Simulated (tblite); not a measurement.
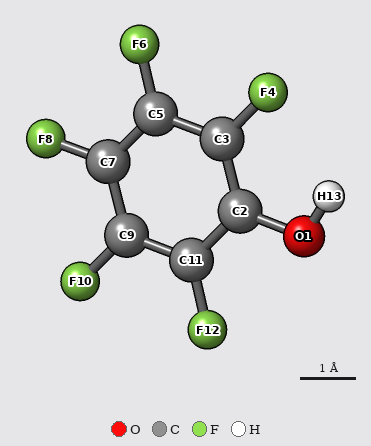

Fig. 1: The input geometry (ball-and-stick view, seen at a tilt; atoms are numbered from 1 in the order of the input). Bond lengths as drawn: C–C 1.38 to 1.41 Å, C–F 1.31 to 1.34 Å, C–O 1.37 Å and H–O 0.95 Å.

## C₆HF₅O (charge +1): geometry relaxation (part 1 of 2)

System: C₆HF₅O, charge +1, multiplicity 2, SMILES O[C]1C(=[F+])C(F)=C(F)C(F)=C1F.
Method: GFN2-xTB geometry optimisation, gas phase (tblite 0.8.0).

## Input file
```
{"job": {"kind": "relax", "xc": "GFN2-xTB", "basis": "xTB"}, "charge": 1, "multiplicity": 2}
O      1.958000    -1.598800     0.059000
C      0.879200    -0.755300     0.008200
C      1.056400     0.613800    -0.062400
F      2.277400     1.123300    -0.142700
C     -0.060200     1.473000    -0.094100
F      0.108300     2.779900    -0.212200
C     -1.342300     0.950000    -0.051800
F     -2.385300     1.750100    -0.069000
C     -1.502100    -0.443700     0.055800
F     -2.738700    -0.944800     0.119500
C     -0.413000    -1.288700     0.089600
F     -0.593000    -2.596900     0.194600
H      2.738800    -1.063800     0.030200
```

The first line tells a small driver script what to run in tblite; the rest is the geometry in Å.

Command:
```bash
OMP_NUM_THREADS=1 python <driver script> task.json out
```

## The program's output
```
step      E/eV     max force
  0   -1101.66279    4.092
  1   -1101.90516    1.693
  2   -1101.95060    0.482
  3   -1101.96030    0.443
  4   -1101.97886    0.238
  5   -1101.98121    0.132
  6   -1101.98266    0.120
  7   -1101.98435    0.143
  8   -1101.98592    0.145
  9   -1101.98720    0.086
 10   -1101.98819    0.086
 11   -1101.98894    0.071
 12   -1101.98941    0.070
 13   -1101.98971    0.039
 14   -1101.98993    0.037
 15   -1101.99013    0.042
 16   -1101.99028    0.040
 17   -1101.99037    0.018
 18   -1101.99041    0.016
 19   -1101.99044    0.012
 20   -1101.99045    0.010
 21   -1101.99046    0.008
```

## Trajectory as extended XYZ (Å, eV, eV/Å), 22 frames, from step=0 to step=21
```
13
Properties=species:S:1:pos:R:3:forces:R:3 step=0 energy=-1101.66279
O     1.9580   -1.5988    0.0590   -3.1680   1.2150  -0.1180
C     0.8792   -0.7553    0.0082    3.0460  -2.7080   0.3610
C     1.0564    0.6138   -0.0624   -0.2370   1.9870  -0.2590
F     2.2774    1.1233   -0.1427   -0.2560  -0.2670   0.0770
C    -0.0602    1.4730   -0.0941    1.4910   1.0480  -0.2720
F     0.1083    2.7799   -0.2122   -0.0160  -0.6180   0.1250
C    -1.3423    0.9500   -0.0518   -1.3400   0.1890   0.1820
F    -2.3853    1.7501   -0.0690    0.4740  -0.4520  -0.0390
C    -1.5021   -0.4437    0.0558   -1.8270  -0.4280   0.0310
F    -2.7387   -0.9448    0.1195    0.9080   0.3650  -0.0360
C    -0.4130   -1.2887    0.0896   -0.7900  -1.4350   0.0670
F    -0.5930   -2.5969    0.1946    0.2310   0.7830  -0.0750
H     2.7388   -1.0638    0.0302    1.4830   0.3200  -0.0440
13
Properties=species:S:1:pos:R:3:forces:R:3 step=1 energy=-1101.90516
O     1.9128   -1.5815    0.0574    1.3480   0.0460  -0.0300
C     0.9227   -0.7940    0.0133   -1.3460   1.0150   0.1530
C     1.0530    0.6422   -0.0661   -0.5250  -0.3650  -0.0780
F     2.2737    1.1195   -0.1416    0.5200   0.0680   0.0200
C    -0.0389    1.4879   -0.0980   -0.1240  -0.4120  -0.1070
F     0.1080    2.7710   -0.2104    0.1080   0.5710   0.0120
C    -1.3614    0.9527   -0.0492    0.5320  -0.4880   0.1510
F    -2.3786    1.7436   -0.0696   -0.3060   0.2020  -0.0430
C    -1.5282   -0.4498    0.0563    0.6670   0.0540  -0.0500
F    -2.7258   -0.9396    0.1190   -0.6830  -0.2740   0.0420
C    -0.4243   -1.3092    0.0906   -0.1130   0.9840  -0.1210
F    -0.5897   -2.5857    0.1935   -0.0680  -0.7490   0.0480
H     2.7600   -1.0592    0.0296   -0.0090  -0.6520   0.0020
13
Properties=species:S:1:pos:R:3:forces:R:3 step=2 energy=-1101.95060
O     1.9253   -1.5804    0.0570   -0.0830   0.4470  -0.0390
C     0.9101   -0.7847    0.0151   -0.0050   0.1020   0.1550
C     1.0474    0.6393   -0.0670    0.1330  -0.0260  -0.1010
F     2.2791    1.1200   -0.1413    0.0380  -0.1140   0.0430
C    -0.0394    1.4841   -0.0993   -0.1250   0.2180  -0.1340
F     0.1092    2.7767   -0.2102    0.0430   0.1160   0.0430
C    -1.3565    0.9477   -0.0475    0.0210   0.0240   0.1030
F    -2.3815    1.7455   -0.0700    0.0780  -0.1110  -0.0260
C    -1.5221   -0.4494    0.0558   -0.2680  -0.0910  -0.0090
F    -2.7325   -0.9423    0.1194   -0.1310  -0.0480   0.0110
C    -0.4259   -1.2996    0.0893   -0.0540  -0.1720  -0.0180
F    -0.5903   -2.5932    0.1940    0.0270   0.0120  -0.0160
H     2.7606   -1.0659    0.0296    0.3240  -0.3570  -0.0130
13
Properties=species:S:1:pos:R:3:forces:R:3 step=3 energy=-1101.96030
O     1.9258   -1.5737    0.0564   -0.1450   0.2400  -0.0130
C     0.9084   -0.7821    0.0177    0.0270   0.0920   0.1100
C     1.0484    0.6387   -0.0687   -0.0150   0.1540  -0.0860
F     2.2804    1.1185   -0.1407    0.0270  -0.1120   0.0370
C    -0.0411    1.4868   -0.1014    0.0390   0.1050  -0.1040
F     0.1100    2.7792   -0.2095    0.0240   0.0970   0.0350
C    -1.3556    0.9472   -0.0457   -0.0170   0.0010   0.0730
F    -2.3808    1.7442   -0.0705    0.0430  -0.0850  -0.0180
C    -1.5252   -0.4507    0.0556   -0.1600  -0.0940   0.0000
F    -2.7353   -0.9433    0.1196   -0.1240  -0.0350   0.0070
C    -0.4270   -1.3007    0.0889   -0.0970  -0.1150  -0.0030
F    -0.5900   -2.5941    0.1938    0.0340   0.0040  -0.0190
H     2.7655   -1.0720    0.0294    0.3640  -0.2520  -0.0190
13
Properties=species:S:1:pos:R:3:forces:R:3 step=4 energy=-1101.97886
O     1.9235   -1.5529    0.0547   -0.0020  -0.1890   0.0600
C     0.9035   -0.7718    0.0269   -0.0420   0.0930  -0.0510
C     1.0465    0.6447   -0.0752    0.0030   0.2380  -0.0070
F     2.2856    1.1114   -0.1380   -0.0440  -0.0810   0.0110
C    -0.0412    1.4939   -0.1097    0.0300   0.0910  -0.0060
F     0.1125    2.7890   -0.2069   -0.0520  -0.0260   0.0090
C    -1.3537    0.9447   -0.0393   -0.0270  -0.0590  -0.0410
F    -2.3790    1.7392   -0.0721   -0.0330  -0.0170   0.0130
C    -1.5349   -0.4568    0.0551   -0.0080   0.0050   0.0270
F    -2.7471   -0.9473    0.1204   -0.0310   0.0310  -0.0100
C    -0.4339   -1.3040    0.0877    0.0090   0.0060   0.0480
F    -0.5881   -2.5979    0.1929    0.0480   0.0020  -0.0280
H     2.7895   -1.0942    0.0283    0.1490  -0.0950  -0.0250
13
Properties=species:S:1:pos:R:3:forces:R:3 step=5 energy=-1101.98121
O     1.9235   -1.5511    0.0553   -0.0260  -0.1100   0.0610
C     0.9016   -0.7682    0.0281    0.0630   0.0180  -0.0670
C     1.0467    0.6491   -0.0767   -0.0640   0.1150   0.0150
F     2.2860    1.1087   -0.1373    0.0270  -0.0220   0.0010
C    -0.0413    1.4973   -0.1115    0.0000  -0.0140   0.0200
F     0.1123    2.7906   -0.2062   -0.0680   0.0490  -0.0030
C    -1.3536    0.9432   -0.0386   -0.0140  -0.0150  -0.0590
F    -2.3790    1.7378   -0.0723   -0.0380  -0.0140   0.0160
C    -1.5373   -0.4579    0.0554    0.0360  -0.0010   0.0300
F    -2.7500   -0.9476    0.1204   -0.0120   0.0400  -0.0110
C    -0.4350   -1.3047    0.0881    0.0140   0.0490   0.0480
F    -0.5870   -2.5986    0.1922    0.0540   0.0070  -0.0270
H     2.7966   -1.1007    0.0277    0.0290  -0.1020  -0.0220
13
Properties=species:S:1:pos:R:3:forces:R:3 step=6 energy=-1101.98266
O     1.9229   -1.5514    0.0567   -0.0140  -0.0470   0.0500
C     0.9020   -0.7660    0.0276    0.0510  -0.0060  -0.0520
C     1.0458    0.6529   -0.0772   -0.0010  -0.0200   0.0200
F     2.2869    1.1069   -0.1368    0.0290   0.0150  -0.0030
C    -0.0418    1.4989   -0.1122   -0.0350   0.0150   0.0200
F     0.1109    2.7927   -0.2059   -0.0800   0.0440  -0.0050
C    -1.3537    0.9424   -0.0392   -0.0220   0.0130  -0.0520
F    -2.3797    1.7367   -0.0721   -0.0320  -0.0190   0.0130
C    -1.5381   -0.4585    0.0561    0.0350   0.0070   0.0230
F    -2.7518   -0.9471    0.1202    0.0100   0.0420  -0.0100
C    -0.4352   -1.3043    0.0893    0.0450   0.0430   0.0350
F    -0.5854   -2.5989    0.1914    0.0560   0.0240  -0.0230
H     2.8007   -1.1064    0.0269   -0.0420  -0.1110  -0.0190
13
Properties=species:S:1:pos:R:3:forces:R:3 step=7 energy=-1101.98435
O     1.9220   -1.5536    0.0594   -0.0220   0.0330   0.0250
C     0.9033   -0.7639    0.0257    0.0350  -0.0340  -0.0050
C     1.0454    0.6568   -0.0773    0.0330  -0.1150   0.0100
F     2.2881    1.1053   -0.1365    0.0280   0.0550  -0.0030
C    -0.0432    1.5014   -0.1123   -0.0340  -0.0050   0.0120
F     0.1073    2.7953   -0.2057   -0.0820   0.0440  -0.0030
C    -1.3545    0.9417   -0.0413    0.0020   0.0370  -0.0220
F    -2.3812    1.7351   -0.0715   -0.0370  -0.0160   0.0040
C    -1.5382   -0.4589    0.0575    0.0250   0.0170   0.0070
F    -2.7532   -0.9454    0.1197    0.0360   0.0330  -0.0040
C    -0.4341   -1.3029    0.0914    0.0470   0.0260   0.0070
F    -0.5823   -2.5984    0.1900    0.0570   0.0390  -0.0140
H     2.8039   -1.1147    0.0257   -0.0860  -0.1140  -0.0130
13
Properties=species:S:1:pos:R:3:forces:R:3 step=8 energy=-1101.98592
O     1.9206   -1.5564    0.0627   -0.0270   0.0560  -0.0010
C     0.9053   -0.7624    0.0235   -0.0040  -0.0290   0.0470
C     1.0453    0.6592   -0.0770    0.0600  -0.1320  -0.0080
F     2.2895    1.1048   -0.1362    0.0050   0.0770  -0.0020
C    -0.0446    1.5034   -0.1121   -0.0080  -0.0020  -0.0050
F     0.1021    2.7985   -0.2055   -0.0710   0.0060   0.0030
C    -1.3553    0.9416   -0.0439    0.0080   0.0500   0.0170
F    -2.3836    1.7334   -0.0708   -0.0240  -0.0200  -0.0090
C    -1.5375   -0.4587    0.0590    0.0200   0.0270  -0.0130
F    -2.7536   -0.9429    0.1192    0.0500   0.0150   0.0030
C    -0.4321   -1.3010    0.0936    0.0240   0.0150  -0.0260
F    -0.5780   -2.5970    0.1882    0.0500   0.0330  -0.0010
H     2.8055   -1.1248    0.0242   -0.0830  -0.0970  -0.0070
13
Properties=species:S:1:pos:R:3:forces:R:3 step=9 energy=-1101.98720
O     1.9187   -1.5588    0.0657   -0.0370   0.0280  -0.0180
C     0.9069   -0.7615    0.0223   -0.0270  -0.0040   0.0800
C     1.0460    0.6599   -0.0769    0.0470  -0.0690  -0.0220
F     2.2906    1.1058   -0.1360   -0.0140   0.0800   0.0000
C    -0.0455    1.5049   -0.1119    0.0150  -0.0190  -0.0170
F     0.0961    2.8010   -0.2054   -0.0440  -0.0230   0.0070
C    -1.3559    0.9424   -0.0459    0.0260   0.0360   0.0480
F    -2.3862    1.7316   -0.0704   -0.0130  -0.0140  -0.0180
C    -1.5361   -0.4580    0.0600    0.0070   0.0350  -0.0280
F    -2.7530   -0.9404    0.1187    0.0500  -0.0030   0.0090
C    -0.4302   -1.2989    0.0951   -0.0030  -0.0020  -0.0460
F    -0.5734   -2.5953    0.1867    0.0370   0.0190   0.0090
H     2.8055   -1.1348    0.0227   -0.0450  -0.0650  -0.0040
13
Properties=species:S:1:pos:R:3:forces:R:3 step=10 energy=-1101.98819
O     1.9165   -1.5607    0.0677   -0.0370  -0.0200  -0.0220
C     0.9078   -0.7607    0.0228   -0.0300   0.0210   0.0780
C     1.0471    0.6597   -0.0773    0.0230   0.0150  -0.0240
F     2.2911    1.1080   -0.1359   -0.0250   0.0680   0.0000
C    -0.0457    1.5054   -0.1120    0.0270  -0.0160  -0.0200
F     0.0907    2.8025   -0.2051   -0.0110  -0.0430   0.0070
C    -1.3559    0.9435   -0.0465    0.0170   0.0140   0.0570
F    -2.3886    1.7300   -0.0704    0.0090  -0.0080  -0.0210
C    -1.5348   -0.4567    0.0603    0.0070   0.0230  -0.0310
F    -2.7516   -0.9385    0.1186    0.0330  -0.0170   0.0110
C    -0.4288   -1.2972    0.0955   -0.0250   0.0000  -0.0470
F    -0.5691   -2.5937    0.1857    0.0180  -0.0020   0.0140
H     2.8048   -1.1437    0.0214   -0.0060  -0.0340  -0.0020
13
Properties=species:S:1:pos:R:3:forces:R:3 step=11 energy=-1101.98894
O     1.9140   -1.5623    0.0687   -0.0300  -0.0530  -0.0160
C     0.9079   -0.7598    0.0248   -0.0140   0.0340   0.0480
C     1.0483    0.6598   -0.0780   -0.0040   0.0700  -0.0130
F     2.2912    1.1111   -0.1358   -0.0210   0.0530  -0.0030
C    -0.0454    1.5055   -0.1125    0.0170  -0.0170  -0.0120
F     0.0864    2.8029   -0.2048    0.0190  -0.0340   0.0020
C    -1.3555    0.9447   -0.0459    0.0120  -0.0140   0.0450
F    -2.3901    1.7286   -0.0708    0.0200   0.0060  -0.0170
C    -1.5337   -0.4554    0.0599   -0.0030   0.0030  -0.0240
F    -2.7499   -0.9375    0.1187    0.0100  -0.0240   0.0090
C    -0.4283   -1.2959    0.0948   -0.0200  -0.0050  -0.0320
F    -0.5655   -2.5925    0.1853    0.0000  -0.0080   0.0120
H     2.8041   -1.1512    0.0205    0.0130  -0.0130   0.0000
13
Properties=species:S:1:pos:R:3:forces:R:3 step=12 energy=-1101.98941
O     1.9119   -1.5637    0.0690   -0.0170  -0.0490  -0.0080
C     0.9077   -0.7586    0.0271    0.0070   0.0270   0.0090
C     1.0492    0.6606   -0.0788   -0.0110   0.0690   0.0040
F     2.2909    1.1143   -0.1358   -0.0130   0.0430  -0.0060
C    -0.0451    1.5052   -0.1131    0.0010  -0.0030   0.0000
F     0.0842    2.8026   -0.2046    0.0340  -0.0150  -0.0040
C    -1.3550    0.9452   -0.0444   -0.0050  -0.0260   0.0210
F    -2.3905    1.7278   -0.0715    0.0280   0.0140  -0.0100
C    -1.5332   -0.4546    0.0591   -0.0040  -0.0190  -0.0110
F    -2.7487   -0.9374    0.1189   -0.0120  -0.0250   0.0050
C    -0.4283   -1.2952    0.0936   -0.0060   0.0030  -0.0110
F    -0.5633   -2.5919    0.1852   -0.0100  -0.0090   0.0080
H     2.8038   -1.1565    0.0199    0.0070  -0.0090   0.0020
```

Time and hardware: a run of the GFN2-xTB geometry optimisation behind this (13 atoms in its input) took 0.17 s on one thread of Intel Xeon Platinum 8488C. The host was shared with other jobs, which can slow a run.
